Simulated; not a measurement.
# WH$_{6}$O$_{2}$: geometry relaxation (part 1 of 2)

System: WH$_{6}$O$_{2}$.
Method: RHF/def2-SVP.

The input holds or restrains some coordinates. It belongs to a series of runs on one base structure; here: pulled along the bonds that form and break, towards end B.

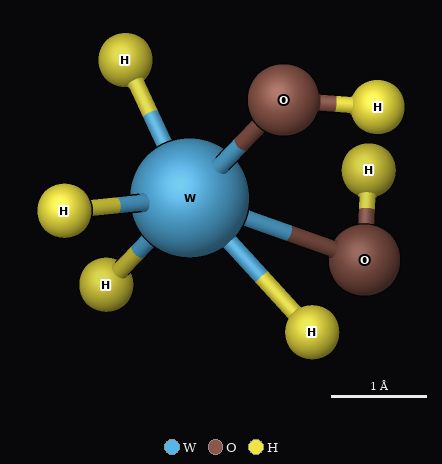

**Figure 1.** The starting structure (ball-and-stick view, seen at a tilt). Sticks mark near contacts.

**The input**
```yaml
crystal:
  periodic: [false, false, false]
  atoms:
    - { symbol: W, position_ang: [0.0, 0.0, 0.0] }
    - { symbol: O, position_ang: [0.9539, 0.0, 1.9156] }
    - { symbol: H, position_ang: [0.0444, -0.2814, 2.2528] }
    - { symbol: H, position_ang: [1.7505, 0.0, 0.7888] }
    - { symbol: H, position_ang: [0.0, 1.72, 0.0] }
    - { symbol: H, position_ang: [-1.72, 0.0, 0.0] }
    - { symbol: O, position_ang: [0.0, -1.94, 0.0] }
    - { symbol: H, position_ang: [0.3816, -2.2771, 0.8723] }
    - { symbol: H, position_ang: [0.0, 0.0, -1.72] }
basis:
  gaussian: { orbitals: def2-SVP }
hamiltonian:
  xc: hf
relax:
  f_tol: 0.15
  max_steps: 25
  restrain:
    - { distance: [1, 3], at: 1.01, k: 30.0 }
    - { distance: [0, 1], at: 3.14, k: 30.0 }
    - { distance: [0, 3], at: 2.92, k: 30.0 }
```

Launched with:
```bash
dft run input.yaml --threads 1 --pin off --max-ram 2048MiB --backend cpu --events-out ev --progress --plain --runs-dir out
```

**Log**
```
The last accepted step is kept in [file] (removed where the run ends without a failure and the disk answers)
Engine: dft, aarch64-unknown-linux-gnu
Functional definition: HF
  exchange = exact_x
  correlation = 0
970 factors; integrals over basis functions are off by at most 2.5e-4 eV
mean field evaluation 1: about -5955.4293 eV, gradient 5.8e1 eV
mean field evaluation 2: about -5955.5900 eV, gradient 5.9e1 eV
mean field evaluation 4: about -5963.5732 eV, gradient 5.2e0 eV
mean field evaluation 8: about -5963.9223 eV, gradient 1.1e0 eV
mean field evaluation 16: about -5964.0112 eV, gradient 2.6e-1 eV
mean field evaluation 32: about -5963.7263 eV, gradient 1.2e0 eV
mean field evaluation 64: about -5964.0155 eV, gradient 2.4e-1 eV
mean field evaluation 96: about -5963.1666 eV, gradient 1.6e0 eV
mean field evaluation 128: about -5963.1566 eV, gradient 1.2e0 eV
mean field evaluation 160: about -5962.8368 eV, gradient 1.8e0 eV
mean field evaluation 192: about -5961.6782 eV, gradient 1.7e0 eV
mean field evaluation 224: about -5964.0219 eV, gradient 7.9e-3 eV
mean field -5964.02191061 eV, -219.1737626558 hartree, gradient 5.1e-5 eV, S^2 0.000000; 1 other end points of the search recorded, 0 dependent functions left out
the calculation of the forces begins
reference -5964.02191061 eV, -219.1737626558 hartree; 18, 18 occupied and 72, 72 virtual orbitals, 970 factors
relax step   1: F+E_penalty+E_count = -5964.02191061 eV  Δ(F+E_penalty+E_count) = +0.000e0 eV  max|allowed force component| = 3.588e0 eV/Å  E_restraint = 32.05352235 eV  max|allowed force component, restraints' pulls added| = 4.328e1 eV/Å  Δτ_max = 0.0000 Å  (299 SCF iters, accepted)
  distance O 1 - H 3 = 1.3799 Å
  distance W 0 - O 1 = 2.1400 Å
  distance W 0 - H 3 = 1.9200 Å
these checks for a lower state are left out or cut short: starts, cluster_reference, orbital_swaps, neighbouring_geometries, increment
970 factors; integrals over basis functions are off by at most 2.8e-4 eV
mean field evaluation 256: about -5964.1206 eV, gradient 3.3e0 eV
mean field -5964.41563117 eV, -219.1882316193 hartree, gradient 2.5e-5 eV, S^2 0.000000; 0 other end points of the search recorded, 0 dependent functions left out
[... from here on the field's lines of each further geometry are left out, up to the last ...]
relax step   2: F+E_penalty+E_count = -5964.41563117 eV  Δ(F+E_penalty+E_count) = -3.937e-1 eV  max|allowed force component| = 5.602e0 eV/Å  E_restraint = 17.68533564 eV  max|allowed force component, restraints' pulls added| = 2.977e1 eV/Å  Δτ_max = 0.1928 Å  (97 SCF iters, accepted)
relax step   3: F+E_penalty+E_count = -5965.28348784 eV  Δ(F+E_penalty+E_count) = -8.679e-1 eV  max|allowed force component| = 5.640e0 eV/Å  E_restraint = 6.85018893 eV  max|allowed force component, restraints' pulls added| = 1.734e1 eV/Å  Δτ_max = 0.1949 Å  (91 SCF iters, accepted)
relax step   4: F+E_penalty+E_count = -5966.99540883 eV  Δ(F+E_penalty+E_count) = -1.712e0 eV  max|allowed force component| = 5.349e0 eV/Å  E_restraint = 1.01483164 eV  max|allowed force component, restraints' pulls added| = 7.281e0 eV/Å  Δτ_max = 0.1949 Å  (88 SCF iters, accepted)
relax step   5: F+E_penalty+E_count = -5968.44101245 eV  Δ(F+E_penalty+E_count) = -1.446e0 eV  max|allowed force component| = 8.566e0 eV/Å  E_restraint = 0.08138931 eV  max|allowed force component, restraints' pulls added| = 9.237e0 eV/Å  Δτ_max = 0.1949 Å  (90 SCF iters, accepted)
relax step   6: F+E_penalty+E_count = -5969.06043734 eV  Δ(F+E_penalty+E_count) = -6.194e-1 eV  max|allowed force component| = 2.556e0 eV/Å  E_restraint = 0.04948976 eV  max|allowed force component, restraints' pulls added| = 2.343e0 eV/Å  Δτ_max = 0.1976 Å  (83 SCF iters, accepted)
relax step   7: F+E_penalty+E_count = -5969.21593956 eV  Δ(F+E_penalty+E_count) = -1.555e-1 eV  max|allowed force component| = 2.933e0 eV/Å  E_restraint = 0.12635503 eV  max|allowed force component, restraints' pulls added| = 4.963e0 eV/Å  Δτ_max = 0.1977 Å  (82 SCF iters, accepted)
relax step   8: F+E_penalty+E_count = -5969.59328527 eV  Δ(F+E_penalty+E_count) = -3.773e-1 eV  max|allowed force component| = 2.900e0 eV/Å  E_restraint = 0.06118796 eV  max|allowed force component, restraints' pulls added| = 2.900e0 eV/Å  Δτ_max = 0.1972 Å  (74 SCF iters, accepted)
relax step   9: F+E_penalty+E_count = -5969.79955564 eV  Δ(F+E_penalty+E_count) = -2.063e-1 eV  max|allowed force component| = 1.779e0 eV/Å  E_restraint = 0.05048800 eV  max|allowed force component, restraints' pulls added| = 2.303e0 eV/Å  Δτ_max = 0.1944 Å  (66 SCF iters, accepted)
relax step  10: F+E_penalty+E_count = -5969.91967518 eV  Δ(F+E_penalty+E_count) = -1.201e-1 eV  max|allowed force component| = 1.197e0 eV/Å  E_restraint = 0.03267983 eV  max|allowed force component, restraints' pulls added| = 1.188e0 eV/Å  Δτ_max = 0.2000 Å  (77 SCF iters, accepted)
relax step  11: F+E_penalty+E_count = -5969.98562499 eV  Δ(F+E_penalty+E_count) = -6.595e-2 eV  max|allowed force component| = 1.547e0 eV/Å  E_restraint = 0.02156331 eV  max|allowed force component, restraints' pulls added| = 8.511e-1 eV/Å  Δτ_max = 0.1943 Å  (78 SCF iters, accepted)
relax step  12: F+E_penalty+E_count = -5969.98671824 eV  Δ(F+E_penalty+E_count) = -1.093e-3 eV  max|allowed force component| = 1.961e0 eV/Å  E_restraint = 0.02947427 eV  max|allowed force component, restraints' pulls added| = 1.498e0 eV/Å  Δτ_max = 0.1958 Å  (79 SCF iters, rejected (line search))
relax step  13: F+E_penalty+E_count = -5970.00571777 eV  Δ(F+E_penalty+E_count) = -2.009e-2 eV  max|allowed force component| = 1.460e0 eV/Å  E_restraint = 0.02228417 eV  max|allowed force component, restraints' pulls added| = 6.887e-1 eV/Å  Δτ_max = 0.0979 Å  (80 SCF iters, accepted)
relax step  14: F+E_penalty+E_count = -5970.02189749 eV  Δ(F+E_penalty+E_count) = -1.618e-2 eV  max|allowed force component| = 1.472e0 eV/Å  E_restraint = 0.02459564 eV  max|allowed force component, restraints' pulls added| = 6.260e-1 eV/Å  Δτ_max = 0.0968 Å  (80 SCF iters, accepted)
relax step  15: F+E_penalty+E_count = -5970.03069307 eV  Δ(F+E_penalty+E_count) = -8.796e-3 eV  max|allowed force component| = 1.326e0 eV/Å  E_restraint = 0.02098120 eV  max|allowed force component, restraints' pulls added| = 4.884e-1 eV/Å  Δτ_max = 0.1498 Å  (79 SCF iters, accepted)
relax step  16: F+E_penalty+E_count = -5970.03771765 eV  Δ(F+E_penalty+E_count) = -7.025e-3 eV  max|allowed force component| = 1.168e0 eV/Å  E_restraint = 0.02258822 eV  max|allowed force component, restraints' pulls added| = 2.690e-1 eV/Å  Δτ_max = 0.0646 Å  (70 SCF iters, accepted)
relax step  17: F+E_penalty+E_count = -5970.03373797 eV  Δ(F+E_penalty+E_count) = +3.980e-3 eV  max|allowed force component| = 1.367e0 eV/Å  E_restraint = 0.01756476 eV  max|allowed force component, restraints' pulls added| = 5.323e-1 eV/Å  Δτ_max = 0.0740 Å  (79 SCF iters, accepted)
relax step  18: F+E_penalty+E_count = -5970.04034043 eV  Δ(F+E_penalty+E_count) = -6.602e-3 eV  max|allowed force component| = 1.192e0 eV/Å  E_restraint = 0.02150851 eV  max|allowed force component, restraints' pulls added| = 2.607e-1 eV/Å  Δτ_max = 0.0147 Å  (74 SCF iters, accepted)
relax step  19: F+E_penalty+E_count = -5970.04102789 eV  Δ(F+E_penalty+E_count) = -6.875e-4 eV  max|allowed force component| = 1.131e0 eV/Å  E_restraint = 0.02279128 eV  max|allowed force component, restraints' pulls added| = 1.681e-1 eV/Å  Δτ_max = 0.0388 Å  (79 SCF iters, rejected (line search))
the calculation of the forces begins
reference -5970.04557830 eV, -219.3951283602 hartree; 18, 18 occupied and 72, 72 virtual orbitals, 970 factors
relax step  20: F+E_penalty+E_count = -5970.04557830 eV  Δ(F+E_penalty+E_count) = -5.238e-3 eV  max|allowed force component| = 1.025e0 eV/Å  E_restraint = 0.02567773 eV  max|allowed force component, restraints' pulls added| = 7.279e-2 eV/Å  Δτ_max = 0.0193 Å  (72 SCF iters, accepted)
  distance O 1 - H 3 = 0.9698 Å
  distance W 0 - O 1 = 3.1318 Å
  distance W 0 - H 3 = 2.9252 Å
970 factors; integrals over basis functions are off by at most 7.1e-4 eV
mean field evaluation 448: about -5957.7610 eV, gradient 3.5e1 eV
mean field evaluation 480: about -5969.9947 eV, gradient 7.2e-1 eV
mean field evaluation 512: about -5967.3824 eV, gradient 2.9e0 eV
mean field evaluation 544: about -5950.8523 eV, gradient 1.5e1 eV
mean field evaluation 576: about -5969.8588 eV, gradient 4.7e-1 eV
```

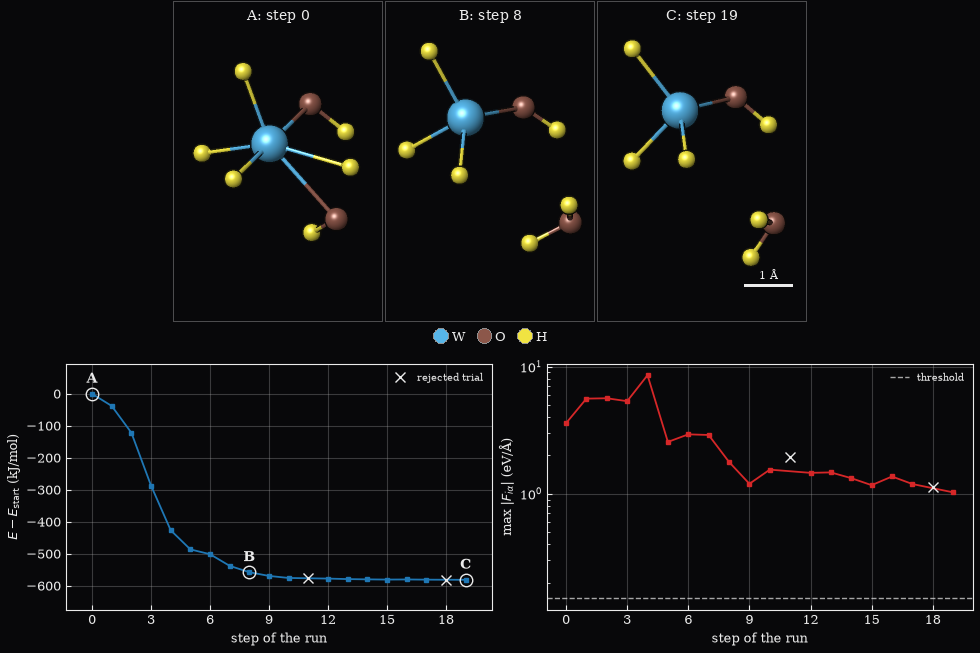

**Figure 2.** Frames of the restrained relaxation (ball-and-stick view, seen at a tilt) above the curves, on which the letters mark them (the first geometry is step 0 here and step 1 in the log).

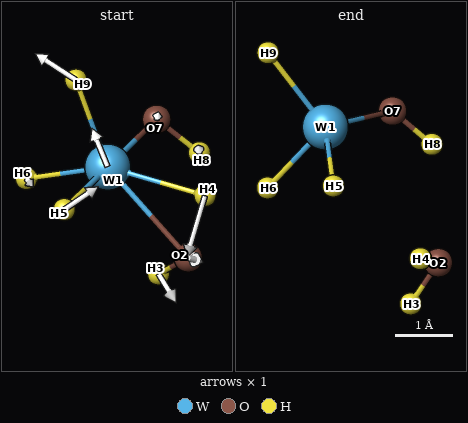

**Figure 3.** Before (left) and after (right) the restrained relaxation, at one scale (ball-and-stick view, seen at a tilt). The white arrows give the displacements, at true length. The largest move after the best rigid fit is that of H4, 1.17 Å. Largest moves by element: H 1.17 Å, W 0.76 Å, O 0.41 Å. Among the contacts that change: W1–H4 1.920 → 2.925 Å, W1–O2 2.140 → 3.132 Å, O2–H4 1.380 → 0.970 Å, W1–O7 1.940 → 1.845 Å. New bonds form: O2–H4 (1.38 → 0.97 Å). Bonds break: W1–H4 (1.92 → 2.93 Å), W1–O2 (2.14 → 3.13 Å). Among the angles that change: H5–W1–O7 180.0° → 129.6°, O7–W1–H9 90.0° → 118.4°, W1–O7–H8 109.5° → 126.3°. After 19 geometry steps the energy has fallen by 581.2 kJ/mol. Largest force component: 3.6 eV/Å at the start, 1 eV/Å at the end. The line search rejected the trial steps at points 11, 18 (counted from 0) and went back. (Atoms are counted from 1 in the order of the input.)

```
mean field -5970.04557830 eV, -219.3951283602 hartree, gradient 7.8e-5 eV, S^2 0.000000; 1 other end points of the search recorded, 0 dependent functions left out
the calculation of the forces begins
reference -5970.04557830 eV, -219.3951283602 hartree; 18, 18 occupied and 72, 72 virtual orbitals, 970 factors
Total energy: -5970.04557830 eV, -219.3951283602 hartree
Atom 0 at    -0.203194    -0.205776    -0.707716 Å, force     0.023246    -0.057548     0.085370 eV/Å
Atom 1 at     1.075318    -0.308425     2.149346 Å, force     0.122753     1.025242    -0.739629 eV/Å
Atom 2 at     0.406045    -0.047718     2.768078 Å, force     0.042298    -0.034362    -0.028202 eV/Å
Atom 3 at     1.313632     0.510969     1.688596 Å, force    -0.183446    -0.940504     0.688219 eV/Å
Atom 4 at     0.575549     1.258886    -0.189489 Å, force     0.005382     0.000562    -0.005234 eV/Å
Atom 5 at    -1.588800     0.106865     0.204241 Å, force    -0.009995     0.008094     0.008194 eV/Å
Atom 6 at     0.057752    -1.941361    -0.140375 Å, force    -0.008973    -0.023251    -0.029680 eV/Å
Atom 7 at     0.437106    -2.211851     0.687738 Å, force     0.009989     0.023761     0.013117 eV/Å
Atom 8 at    -0.663006     0.059912    -2.350919 Å, force    -0.001254    -0.001993     0.007845 eV/Å
Dipole moment:     0.317633     0.068008     0.367525 e Å
```

**Trajectory as extended XYZ (Å, eV, eV/Å), 20 frames, from step=1 to step=20**
```
9
Properties=species:S:1:pos:R:3:forces:R:3 step=1 energy=-5964.02191
W     0.0000    0.0000    0.0000   -2.5512  -3.5877   3.2730
O     0.9539    0.0000    1.9156   -0.1573   0.0324  -3.2411
H     0.0444   -0.2814    2.2528    1.4022   0.0052  -0.6779
H     1.7505    0.0000    0.7888    0.6867   0.7882   1.2379
H     0.0000    1.7200    0.0000   -0.0392   0.8305   0.3378
H    -1.7200    0.0000    0.0000   -0.3658   1.4100  -1.9729
O     0.0000   -1.9400    0.0000    1.5418   0.2016   3.1713
H     0.3816   -2.2771    0.8723   -1.1104   0.2347  -2.6939
H     0.0000    0.0000   -1.7200    0.5931   0.0852   0.5658
9
Properties=species:S:1:pos:R:3:forces:R:3 step=2 energy=-5964.41563
W    -0.1523   -0.0161   -0.1170    0.2662  -1.9647   0.5767
O     1.0213   -0.0026    1.9569    2.2001   0.2790  -2.6570
H     0.0607   -0.2787    2.2470    2.8801   0.3544  -1.9840
H     1.8257    0.0044    0.8821   -3.5375  -0.4866   5.6020
H    -0.0011    1.7236    0.0011    0.6129   0.6337   0.5066
H    -1.7286    0.0075   -0.0112   -2.2424   0.3364  -1.1122
O     0.0041   -1.9406    0.0095    1.5517   0.5625   2.8545
H     0.3781   -2.2762    0.8635   -0.8587   0.0437  -2.1382
H     0.0025    0.0003   -1.7222   -0.8723   0.2415  -1.6485
```

Time and hardware: the run behind this (9 atoms in its input) took 45 s of wall time on one thread of Arm Neoverse V1, with a peak memory of 0.18 GiB. The host was shared, so the time is rough. The program was a development build.
